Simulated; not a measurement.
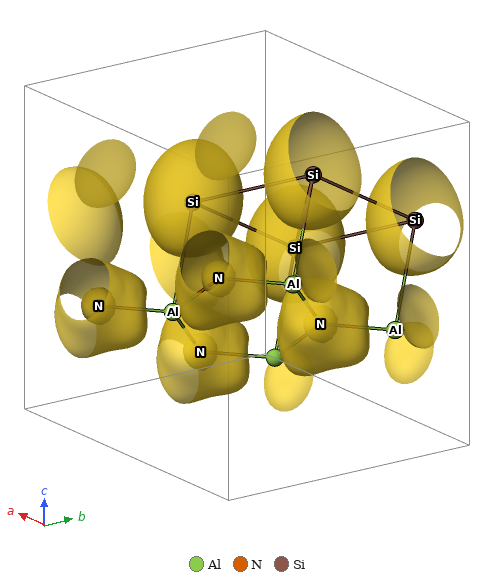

The picture shows: AlSiN (slab). Isosurface of the electron localisation function at 0.65 (yellow), seen at an oblique angle. Only the valence region is drawn (cores and ρ < 0.01 e/Å³ removed). Sticks mark near contacts.

Not relaxed (largest force 0.4 eV/Å); PAW files of the earlier set (soft_1); the program warned that a starting moment wasn't kept; spin-polarised, but the moments vanished.

Theory: DFT PBE+D3(BJ), scalar-relativistic, plane waves, PAW.

Core electrons are frozen (PAW), and the valence fields are smoothed inside the atomic spheres.

What do the ELF domains correspond to?

Answer. The ELF exceeds this value in one region on N in which the atom's valence shell and bonds are merged and one region wrapped around Si (its valence shell), counted in one cell of 3 atoms. Counts are for one cell; the picture repeats the cell along the surface.

Values along the shortest contacts:
Al–N (1.80 Å): the ELF peaks at about 0.90 in the valence shell of N, 0.7 Å from its nucleus, and is about 0.85 at the midpoint. Si–Si (3.12 Å): the ELF peaks at about 0.80 in the valence shell of Si, 0.9 Å from its nucleus, and drops to about 0.45 between the two atoms.

The PBE+D3(BJ) relaxation behind this (3 atoms in its input) took 31 s of wall time on one thread of Intel Xeon Platinum 8488C (Sapphire Rapids), with a peak memory of 0.54 GiB. Launch command: `dft run input.yaml --threads 1 --pin off --max-ram 3072MiB --backend cpu --events-out ev --progress --plain --runs-dir out`. The host was shared with other jobs. The program was a development build.
